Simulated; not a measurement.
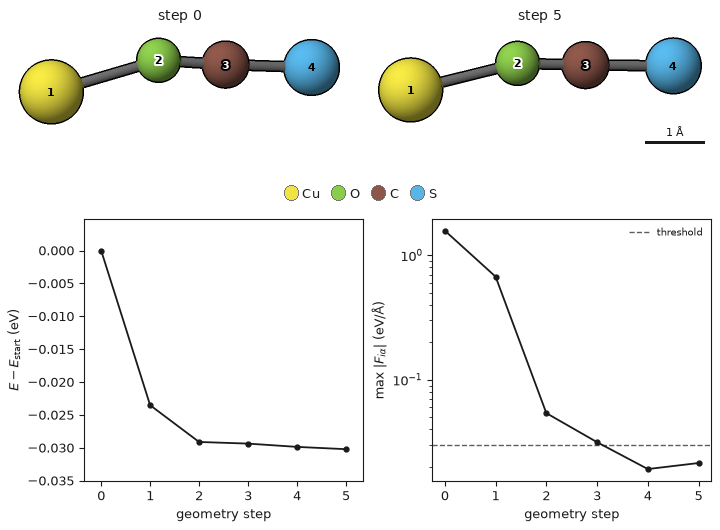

First and last geometry of a relaxation of CuCSO (charge +1) (coarse preliminary run), with the history of the run. The picture is a ball-and-stick view, seen at a tilt.

The calculation used an electronic-structure code, RKS PBE-D4/def2-SVP.

Input
```yaml
crystal:
  periodic: [false, false, false]
  atoms:
    - {symbol: Cu, position_ang: [-0.105000, -0.061100, -2.373000]}
    - {symbol: O, position_ang: [-0.281800, -0.155900, -0.456300]}
    - {symbol: C, position_ang: [0.020800, 0.014300, 0.681100]}
    - {symbol: S, position_ang: [0.365900, 0.202700, 2.148200]}
basis:
  gaussian: {orbitals: def2-SVP}
total_charge: 1
hamiltonian: {xc: pbe, dispersion: d4}
relax: {f_tol: 0.03, max_steps: 250}
```

Command:
```bash
dft run in.yaml --threads 4 --pin off --events-out ev --progress --plain --max-ram 9574MiB
```

Q: What do the curves and the structures tell?

A: It converged. The energy falls by 0.030 eV in 5 geometry steps. Largest force component: 1.6 eV/Å at the start, 0.021 eV/Å at the end. O2 moves most after the best rigid fit: 0.062 Å. By element the largest moves are O 0.062 Å, S 0.042 Å, Cu 0.041 Å, C 0.009 Å. Among the contacts that change: C3–S4 1.519 → 1.546 Å, Cu1–O2 1.927 → 1.901 Å, O2–C3 1.189 → 1.199 Å. Bond angles that change, for instance: Cu1–O2–C3 157.1° → 162.4°. Cost: 2.5 s on 4 threads of Intel Xeon 6975P-C, on a shared host.
